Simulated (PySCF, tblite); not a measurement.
**C₆H₁₅BO: geometry, infrared bands and NMR shifts**

Wanted: the infrared bands and NMR shifts of C₆H₁₅BO (`CCCOCB(C)C`), by calculation.

Programs: tblite 0.8.0 and PySCF 2.14.0, with density-fitted response routines of our own. Each step states its level of theory. These are calculated values for one molecule in the gas phase, unless marked as measured. Atoms are numbered from 0 throughout.

## Step 1: The molecule as given

23 atoms, charge 0, multiplicity 1; geometry from: force field or distance geometry start.

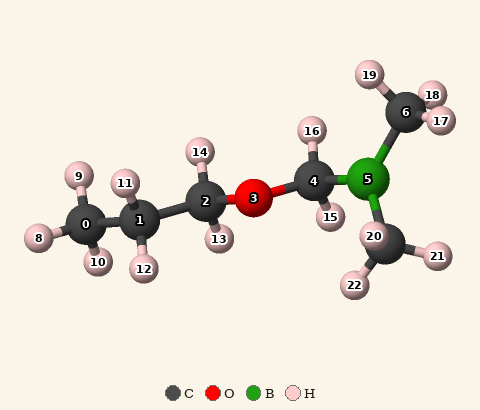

As it starts; carbon dark grey, oxygen red, boron green, hydrogen pink, atoms numbered.

## Step 2: Geometry optimisation with GFN2-xTB

Job settings and geometry (Å):

```
{"job": {"kind": "relax", "xc": "GFN2-xTB", "basis": "xTB"}, "charge": 0, "multiplicity": 1}
C     -3.916200    -0.145000     0.306300
C     -2.483100    -0.266600     0.766500
C     -1.487500     0.079900    -0.336300
O     -0.179800    -0.045800     0.139500
C      0.735600     0.273200    -0.866000
B      2.211700     0.084800    -0.319500
C      3.207300     1.332700    -0.253500
C      2.716900    -1.343500     0.171500
H     -4.605200    -0.409400     1.141000
H     -4.140600     0.900300    -0.005100
H     -4.120700    -0.832100    -0.545000
H     -2.318500     0.404300     1.643300
H     -2.301200    -1.314300     1.120500
H     -1.665000    -0.607300    -1.200600
H     -1.690800     1.142100    -0.659600
H      0.614400    -0.397300    -1.739400
H      0.612100     1.337300    -1.189200
H      4.188100     1.011500     0.160300
H      3.351500     1.744800    -1.263700
H      2.776600     2.114300     0.410900
H      2.998100    -1.290600     1.241000
H      3.585800    -1.658200    -0.436200
H      1.905800    -2.088200     0.058500
```

Run with:

```bash
> OMP_NUM_THREADS=1 python probes_run.py task.json out
```

The driver reads the jobs from task.json and runs them one after another.

Standard output:

```text
step      E/eV     max force
  0    -700.97139    1.202
  1    -701.11192    0.547
  2    -701.17213    0.351
  3    -701.18277    0.283
  4    -701.19049    0.225
  5    -701.19627    0.193
  6    -701.20013    0.107
  7    -701.20218    0.093
  8    -701.20378    0.099
  9    -701.20484    0.083
 10    -701.20545    0.046
 11    -701.20584    0.048
 12    -701.20621    0.048
 13    -701.20656    0.050
 14    -701.20689    0.041
 15    -701.20729    0.051
 16    -701.20789    0.069
 17    -701.20875    0.097
 18    -701.20964    0.098
 19    -701.21028    0.059
 20    -701.21071    0.048
 21    -701.21119    0.067
 22    -701.21197    0.119
 23    -701.21307    0.137
 24    -701.21426    0.098
 25    -701.21535    0.083
 26    -701.21661    0.083
 27    -701.21788    0.086
 28    -701.21888    0.078
 29    -701.21968    0.067
 30    -701.22047    0.061
 31    -701.22136    0.063
 32    -701.22223    0.064
 33    -701.22293    0.057
 34    -701.22356    0.054
 35    -701.22430    0.057
 36    -701.22511    0.062
 37    -701.22557    0.144
 38    -701.22646    0.072
 39    -701.22709    0.057
 40    -701.22829    0.052
 41    -701.22902    0.062
 42    -701.23022    0.085
 43    -701.23158    0.105
 44    -701.23357    0.108
 45    -701.23530    0.088
 46    -701.23674    0.083
 47    -701.23739    0.108
 48    -701.23808    0.185
 49    -701.23940    0.075
 50    -701.24004    0.050
 51    -701.24076    0.044
 52    -701.24130    0.053
 53    -701.24207    0.058
 54    -701.24282    0.062
 55    -701.24350    0.059
 56    -701.24412    0.059
 57    -701.24496    0.078
 58    -701.24598    0.086
 59    -701.24705    0.096
 60    -701.24818    0.084
 61    -701.24915    0.076
 62    -701.25027    0.083
 63    -701.25157    0.068
 64    -701.25262    0.061
 65    -701.25340    0.087
 66    -701.25427    0.088
 67    -701.25573    0.094
 68    -701.25765    0.090
 69    -701.25878    0.069
 70    -701.25959    0.057
 71    -701.26027    0.053
 72    -701.26098    0.062
 73    -701.26156    0.052
 74    -701.26209    0.046
 75    -701.26267    0.054
 76    -701.26330    0.057
 77    -701.26402    0.076
 78    -701.26487    0.058
 79    -701.26597    0.063
 80    -701.26694    0.070
 81    -701.26895    0.081
 82    -701.27100    0.083
 83    -701.27145    0.171
 84    -701.27335    0.085
 85    -701.27414    0.065
 86    -701.27552    0.057
 87    -701.27603    0.058
 88    -701.27731    0.060
 89    -701.27847    0.069
 90    -701.27992    0.085
 91    -701.28157    0.092
 92    -701.28305    0.083
 93    -701.28291    0.163
 94    -701.28502    0.075
 95    -701.28594    0.061
 96    -701.28808    0.061
 97    -701.28916    0.059
 98    -701.29021    0.068
 99    -701.29120    0.074
100    -701.29239    0.058
101    -701.29309    0.061
102    -701.29364    0.064
103    -701.29411    0.055
104    -701.29452    0.036
105    -701.29484    0.037
106    -701.29512    0.036
107    -701.29530    0.039
108    -701.29546    0.038
109    -701.29565    0.032
110    -701.29592    0.031
111    -701.29622    0.040
112    -701.29650    0.039
113    -701.29674    0.039
114    -701.29701    0.040
115    -701.29734    0.046
116    -701.29775    0.043
117    -701.29819    0.055
118    -701.29863    0.036
119    -701.29887    0.026
120    -701.29901    0.023
121    -701.29911    0.022
122    -701.29920    0.020
123    -701.29930    0.020
124    -701.29942    0.022
125    -701.29955    0.023
126    -701.29968    0.022
127    -701.29982    0.020
128    -701.29997    0.022
129    -701.30013    0.024
130    -701.30029    0.027
131    -701.30045    0.026
132    -701.30062    0.028
133    -701.30079    0.026
134    -701.30099    0.031
135    -701.30113    0.030
136    -701.30125    0.025
137    -701.30134    0.019
138    -701.30142    0.014
139    -701.30148    0.018
140    -701.30158    0.019
141    -701.30169    0.020
142    -701.30181    0.023
143    -701.30195    0.028
144    -701.30213    0.035
145    -701.30236    0.032
146    -701.30262    0.030
147    -701.30285    0.035
148    -701.30306    0.035
149    -701.30326    0.031
150    -701.30350    0.029
151    -701.30368    0.025
152    -701.30382    0.025
153    -701.30395    0.023
154    -701.30409    0.025
155    -701.30425    0.026
156    -701.30442    0.041
157    -701.30462    0.047
158    -701.30490    0.044
159    -701.30519    0.032
160    -701.30551    0.034
161    -701.30580    0.043
162    -701.30620    0.045
163    -701.30665    0.036
164    -701.30718    0.033
165    -701.30745    0.036
166    -701.30774    0.038
167    -701.30797    0.067
168    -701.30831    0.039
169    -701.30877    0.038
170    -701.30907    0.043
171    -701.30948    0.045
172    -701.30990    0.042
173    -701.31037    0.046
174    -701.31069    0.056
175    -701.31081    0.060
176    -701.31107    0.032
177    -701.31124    0.028
178    -701.31142    0.033
179    -701.31153    0.033
180    -701.31160    0.022
181    -701.31164    0.015
182    -701.31168    0.011
183    -701.31171    0.009
```

Along the way: (not every step is listed)

```csv
step,energy from step 0 (eV),largest force (eV/Å)
0,0.0000,1.2023
1,-0.1405,0.5471
2,-0.2007,0.3514
3,-0.2114,0.2827
4,-0.2191,0.2253
5,-0.2249,0.1929
6,-0.2287,0.1066
7,-0.2308,0.0926
8,-0.2324,0.0988
25,-0.2440,0.0833
42,-0.2588,0.0852
59,-0.2757,0.0958
76,-0.2919,0.0574
93,-0.3115,0.1626
110,-0.3245,0.0305
127,-0.3284,0.0199
144,-0.3307,0.0346
161,-0.3344,0.0433
178,-0.3400,0.0325
179,-0.3401,0.0328
180,-0.3402,0.0220
181,-0.3402,0.0150
182,-0.3403,0.0112
183,-0.3403,0.0093
```

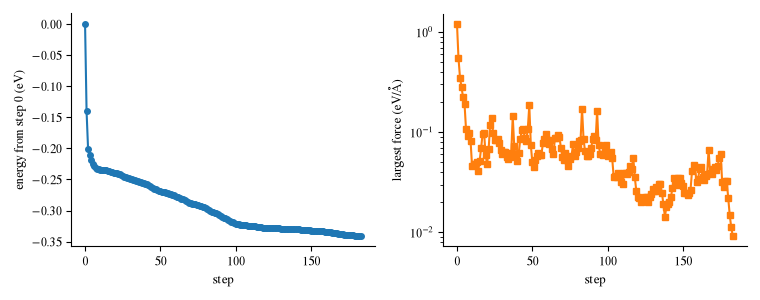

Energy and largest force along the relaxation.

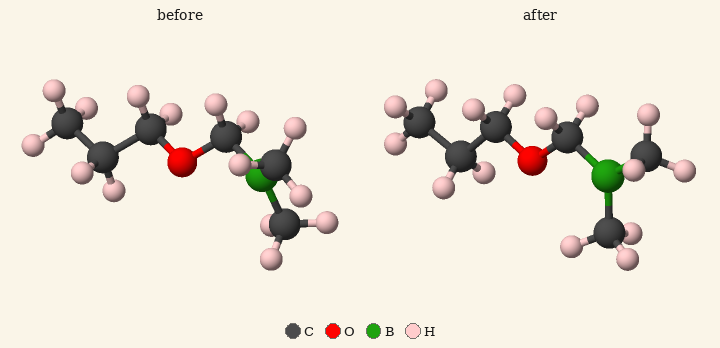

The geometry before (left) and after (right).

Distances of close pairs at the start and the end, largest changes first:

```
  bond  before (Å)  after (Å)  change (Å)
C1–H12       1.121      1.091      -0.030
 C0–H8       1.114      1.087      -0.027
 C0–H9       1.114      1.088      -0.026
C1–H11       1.116      1.091      -0.025
C0–H10       1.113      1.088      -0.025
C2–H14       1.129      1.104      -0.025
C6–H17       1.112      1.088      -0.024
 B5–C7       1.593      1.569      -0.024
```

The final coordinates are the input of the step that follows.

## Step 3: Harmonic vibrations with GFN2-xTB

Job settings and geometry (Å):

```
{"job": {"kind": "ir", "xc": "GFN2-xTB", "basis": "xTB"}, "charge": 0, "multiplicity": 1}
C     -3.951839    -0.343738     0.187779
C     -2.500337    -0.673566     0.507510
C     -1.532842     0.181390    -0.303307
O     -0.218470    -0.158289     0.060015
C      0.771498     0.578282    -0.638491
B      2.253843     0.205133    -0.207243
C      3.450922     1.031296    -0.813670
C      2.497377    -0.971279     0.801590
H     -4.619875    -0.981442     0.761327
H     -4.171434     0.693583     0.431728
H     -4.155091    -0.495977    -0.870184
H     -2.300106    -0.507970     1.567298
H     -2.296116    -1.723430     0.291461
H     -1.688311     0.009107    -1.382542
H     -1.716613     1.252383    -0.108465
H      0.648725     0.412408    -1.724882
H      0.591853     1.659147    -0.493899
H      4.297212     0.399339    -1.074609
H      3.187511     1.623310    -1.686869
H      3.820386     1.724774    -0.057914
H      3.455965    -0.934007     1.313686
H      2.469028    -1.909477     0.245878
H      1.701960    -1.043993     1.538858
```

Standard output:

```text
mode    cm-1     km/mol
  1      43.4      0.30
  2      49.2      1.47
  3      67.7      0.61
  4      81.6      0.30
  5      99.6      2.03
  6     125.8      4.77
  7     129.2      6.52
  8     192.6      0.59
  9     228.5      0.10
 10     248.4      0.19
 11     308.9      0.12
 12     339.7      0.57
 13     406.0      0.47
 14     480.3      1.72
 15     669.2      2.80
 16     697.3      0.21
 17     733.7      0.63
 18     794.1      3.02
 19     859.4     14.18
 20     871.6      1.83
 21     895.8    160.29
 22     910.5      3.82
 23     946.1      6.43
 24    1027.6     52.10
 25    1092.7     91.03
 26    1102.7     76.30
 27    1134.2     16.25
 28    1149.4    101.68
 29    1158.0      2.17
 30    1179.9    156.03
 31    1205.3     23.74
 32    1231.8      9.12
 33    1269.5      0.81
 34    1293.6      0.69
 35    1315.5     11.89
 36    1372.1     13.89
 37    1379.1     51.99
 38    1386.2     15.30
 39    1413.8      0.89
 40    1463.4     13.47
 41    1470.7      0.89
 42    1480.8      5.83
 43    1487.3      1.29
 44    1494.5      0.82
 45    1494.8      0.08
 46    1502.5      3.14
 47    1503.2      3.79
 48    1506.6      2.06
 49    2776.9     73.98
 50    2801.5     82.40
 51    2823.9     46.21
 52    2843.5     90.30
 53    2986.1     27.94
 54    2995.8     10.77
 55    2998.7     23.01
 56    3002.1     30.65
 57    3029.5      7.46
 58    3029.8     61.90
 59    3033.7     46.95
 60    3034.3     56.95
 61    3037.2     38.65
 62    3041.5     33.07
 63    3047.6     16.28
```

Hardware: 1 thread of Arm Neoverse N1, shared host.

The strongest bands and the atoms that carry them (share of the mass-weighted mode):

```csv
cm⁻¹,km/mol,atoms
896,160.3,"B5 26 %, H21 10 %"
1093,91.0,"O3 23 %, C1 23 %, C0 18 %"
1103,76.3,"C2 26 %, O3 24 %, C1 14 %"
1149,101.7,B5 43 %
1180,156.0,B5 61 %
2777,74.0,"H15 53 %, H16 38 %"
2802,82.4,"H14 46 %, H13 45 %"
2844,90.3,"H13 47 %, H14 46 %"
```

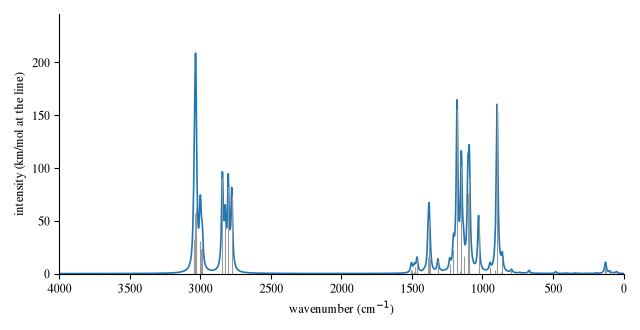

The infrared spectrum from these modes, unscaled. Lines are broadened to a width of 14 cm⁻¹ (Lorentzian).

## Step 4: NMR shieldings: PBE0/pcSseg-1

The job, as its differences from that of step 3:

```diff
@@ -1,2 +1,2 @@
-{"job": {"kind": "ir", "xc": "GFN2-xTB", "basis": "xTB"}, "charge": 0, "multiplicity": 1}
+{"job": {"kind": "nmr", "xc": "PBE0", "basis": "pcSseg-1"}, "charge": 0, "multiplicity": 1}
 C     -3.951839    -0.343738     0.187779
```

Level: GIAO PBE0/pcSseg-1 NMR shielding, non-relativistic, gas phase.

Standard output:

```text
coarse grid: 17992 points
cycle   1  E = -337.1250582393  dE =  5.953e-01  |g| = 6.933e-01  |ddm| = 3.923e+00
cycle   2  E = -337.0612365239  dE =  6.382e-02  |g| = 9.110e-01  |ddm| = 1.540e+00
cycle   3  E = -337.2323182297  dE = -1.711e-01  |g| = 1.241e-01  |ddm| = 9.897e-01
cycle   4  E = -337.2349996220  dE = -2.681e-03  |g| = 3.318e-02  |ddm| = 1.028e-01
cycle   5  E = -337.2352395640  dE = -2.399e-04  |g| = 4.571e-03  |ddm| = 2.941e-02
cycle   6  E = -337.2352435823  dE = -4.018e-06  |g| = 1.765e-03  |ddm| = 4.720e-03
final grid: 170248 points
cycle   7  E = -337.2907404201  dE = -4.264e-05  |g| = 1.352e-02  |ddm| = 2.957e-02
cycle   8  E = -337.2907123800  dE =  2.804e-05  |g| = 1.841e-02  |ddm| = 2.103e-02
cycle   9  E = -337.2907780573  dE = -6.568e-05  |g| = 1.891e-03  |ddm| = 1.306e-02
cycle  10  E = -337.2907788126  dE = -7.552e-07  |g| = 1.185e-04  |ddm| = 1.852e-03
cycle  11  E = -337.2907788150  dE = -2.440e-09  |g| = 5.869e-05  |ddm| = 1.390e-04
cycle  12  E = -337.2907788158  dE = -7.710e-10  |g| = 1.642e-05  |ddm| = 5.616e-05
converged SCF energy = -337.2907788158

GIAO shielding tensors (ppm)
atom      isotropic    diamagn.    paramagn.     s11        s22        s33       span
  0 C      175.189     244.998     -69.809    167.871    169.152    188.544     20.673
  1 C      158.826     248.318     -89.493    143.503    161.971    171.002     27.499
  2 C      105.724     247.058    -141.334     67.494     89.886    159.790     92.296
  3 O      294.952     402.222    -107.270    256.242    304.192    324.422     68.180
  4 C      107.570     251.624    -144.054     78.368     84.038    160.304     81.936
  5 B       11.323     187.945    -176.622    -50.506    -32.464    116.938    167.444
  6 C      175.477     252.285     -76.809    155.175    181.801    189.454     34.279
  7 C      174.767     253.852     -79.086    153.101    180.192    191.006     37.904
  8 H       30.502      25.899       4.603     25.940     27.840     37.725     11.784
  9 H       30.902      28.193       2.709     26.579     29.040     37.086     10.507
 10 H       30.933      28.098       2.835     26.599     29.127     37.073     10.474
 11 H       29.985      32.951      -2.966     25.353     30.071     34.532      9.179
 12 H       29.972      32.892      -2.920     25.314     30.016     34.586      9.272
 13 H       28.357      33.674      -5.317     24.711     28.599     31.762      7.052
 14 H       28.379      33.768      -5.389     24.658     28.656     31.823      7.166
 15 H       27.936      33.298      -5.361     23.964     26.524     33.321      9.357
 16 H       27.874      33.663      -5.789     23.892     26.161     33.569      9.677
 17 H       30.736      28.192       2.544     26.878     29.352     35.977      9.100
 18 H       30.956      30.922       0.034     26.896     30.343     35.629      8.733
 19 H       31.126      28.904       2.222     27.547     28.866     36.965      9.418
 20 H       30.850      29.804       1.045     26.998     29.539     36.012      9.014
 21 H       31.187      31.663      -0.476     26.680     29.960     36.920     10.239
 22 H       29.926      34.437      -4.511     24.642     30.425     34.712     10.070
```

It took 72 s on 1 thread of Arm Neoverse N1, shared host; peak memory 0.95 GiB.

The references, computed at this level on geometries of the same kind, shield at (ppm): 1H TMS 31.72, 13C TMS 186.9, 17O H2O 336.1, 11B BF3·OEt2 100.1. Their shielding less the atom's gives the shift. The references are single molecules in the gas phase, so shifts against H2O, NH3, PH3, H3PO4 or CFCl3 are not on the usual liquid scales and can be off by tens of ppm. Atoms listed in one row are averaged.

```
                       atoms                               environment  σ (ppm)  δ (ppm)  δ scaled to CDCl3
                          C2                       sp3 CH2 bonded to O    105.7     81.2               77.3
                          C4                 sp3 CH2 bonded to B and O    107.6     79.4               75.5
                          C1                                   sp3 CH2    158.8     28.1               25.5
                      C6, C7                 methyl carbon bonded to B    175.1     11.8                9.6
                          C0                             methyl carbon    175.2     11.7                9.5
                    H15, H16  hydrogen on an sp3 CH2 bonded to B and O    27.91     3.81               3.70
                    H13, H14        hydrogen on an sp3 CH2 bonded to O    28.37     3.35               3.26
                    H11, H12                    hydrogen on an sp3 CH2    29.98     1.74               1.74
                 H8, H9, H10               hydrogen on a methyl carbon    30.78     0.94               0.99
H17, H18, H19, H20, H21, H22   hydrogen on a methyl carbon bonded to B    30.80     0.92               0.97
                          O3                              ether oxygen    295.0     41.1                  –
                          B5                       boron bonded to 3 C     11.3     88.7                  –
```

The scaled column applies a straight-line fit of computed shieldings to shifts measured in CDCl3 (root-mean-square error 0.16 ppm for H, 1.9 ppm for C).

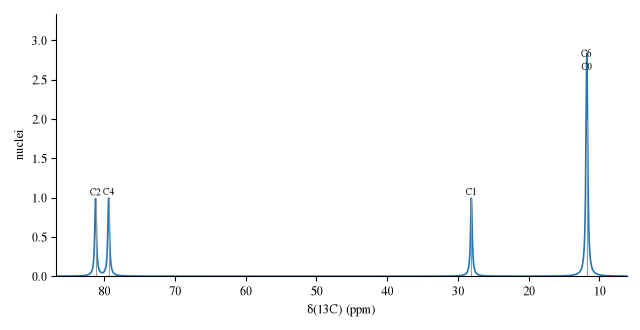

13C lines at the computed shifts, without couplings. Lines are broadened to a width of 0.28 ppm (Lorentzian).

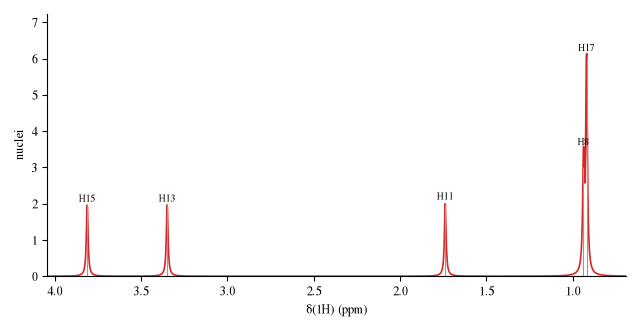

1H lines at the computed shifts, without couplings. Lines are broadened to a width of 0.01 ppm (Lorentzian).

The run also stored atomic charges by several schemes (e):

| atoms | Mulliken | IAO | Hirshfeld | ESP fit |
| --- | --- | --- | --- | --- |
| C0 | -0.29 | -0.42 | -0.12 | -0.40 |
| C1 | -0.28 | -0.25 | -0.07 | 0.19 |
| C2 | 0.08 | -0.04 | 0.00 | 0.18 |
| O3 | -0.53 | -0.40 | -0.13 | -0.45 |
| C4 | -0.13 | -0.20 | -0.07 | -0.05 |
| B5 | 0.42 | 0.36 | 0.22 | 0.72 |
| C6, C7 | -0.50 | -0.58 | -0.20 | -0.73 |

Hirshfeld charges:

C0 -0.12; C1 -0.07; C2 0.00; O3 -0.13; C4 -0.07; B5 0.22; C6 -0.19; C7 -0.20; H8 0.04; H9 0.04; H10 0.04; H11 0.04; H12 0.04; H13 0.03; H14 0.03; H15 0.03; H16 0.03; H17 0.04; H18 0.04; H19 0.05; H20 0.04; H21 0.05; H22 0.04

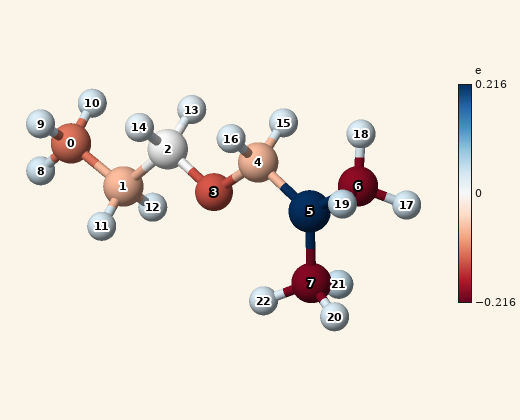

Hirshfeld charges, as colours on the atoms.

Mayer bond orders: C0–C1 1.05, C1–C2 1.03, C2–O3 0.93, O3–C4 0.87, C4–B5 0.99, B5–C6 1.04, B5–C7 1.08.

## Step 5: Outcome

| quantity | value |
| --- | --- |
| strongest single infrared mode (GFN2-xTB) | 896 cm⁻¹, 160 km/mol |
| zero-point energy (GFN2-xTB) | 125.5 kcal/mol |
| 13C shifts against TMS (PBE0/pcSseg-1, means over atoms taken as alike) | 81.2, 79.4, 28.1, 11.8, 11.7 ppm |
| 1H shifts against TMS (PBE0/pcSseg-1, means over atoms taken as alike) | 3.81, 3.35, 1.74, 0.94, 0.92 ppm |
| 17O shifts against H2O (PBE0/pcSseg-1) | 41.1 ppm |
| 11B shifts against BF3·OEt2 (PBE0/pcSseg-1) | 88.7 ppm |

The optimisation took 183 steps and gained 0.340 eV; among the close pairs (by a distance rule), C1–H12 changed most, from 1.121 to 1.091 Å. All 63 modes are real, so the xTB geometry is a minimum. The strongest single mode, at 896 cm⁻¹, is spread over many atoms; the largest shares are those of B5, H21. GFN2-xTB is a fitted tight-binding method: band positions and strengths are rough. Its intensities can rank the bands wrongly. The most deshielded carbon is C2 (sp3 CH2 bonded to O), at 81.2 ppm: pulled downfield by the heteroatom. H15, H16 (mean) (hydrogen on an sp3 CH2 bonded to B and O) lies farthest downfield among hydrogen, at 3.81 ppm; its carbon carries O, an electronegative neighbour. At PBE0/pcSseg-1: Shielding is most anisotropic at B5 (span 167 ppm, paramagnetic term -177 ppm).
